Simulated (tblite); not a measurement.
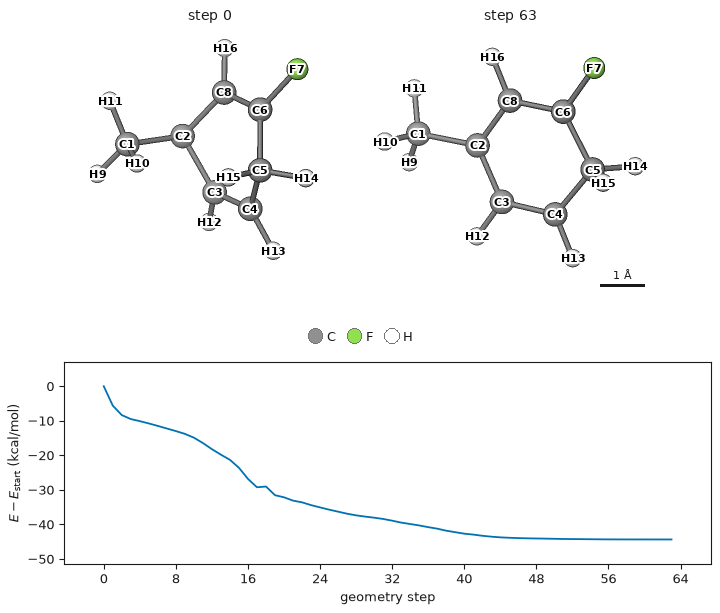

First and last geometry of a relaxation of C7H8F (multiplicity 2), with the history of the run. The picture is a ball-and-stick view, seen from a free direction.

Computed with GFN2-xTB geometry optimisation, gas phase (tblite). 

Read the history and describe the run.

It converged. The energy falls by 44.3 kcal/mol in 63 geometry steps. H15 moves most after the best rigid fit: 1.72 Å. Largest moves by element: H 1.72 Å, C 0.80 Å, F 0.26 Å. Near-neighbour distances that change, for instance: C2–C8 1.509 → 1.409 Å, C2–C3 1.483 → 1.410 Å, C1–H10 1.126 → 1.093 Å, C4–C5 1.467 → 1.492 Å. Among the angles between lasting bonds that change: C1–C2–C3 108.2° → 121.1°, C3–C2–C8 105.4° → 118.2°, C1–C2–C8 113.2° → 120.7°. The run took 0.3 s on 1 thread of Arm Neoverse V2 (shared host).

```tsv
step	E − E(0), kcal/mol
0	0.00
1	-5.61
2	-8.34
3	-9.49
4	-10.10
5	-10.76
6	-11.48
7	-12.23
8	-12.97
9	-13.78
10	-14.88
13	-19.80
16	-26.81
18	-29.02
21	-33.10
24	-35.06
27	-36.88
30	-38.03
32	-38.90
35	-40.28
38	-41.80
41	-42.93
43	-43.53
46	-43.95
49	-44.09
52	-44.22
55	-44.30
57	-44.32
60	-44.33
63	-44.34
```
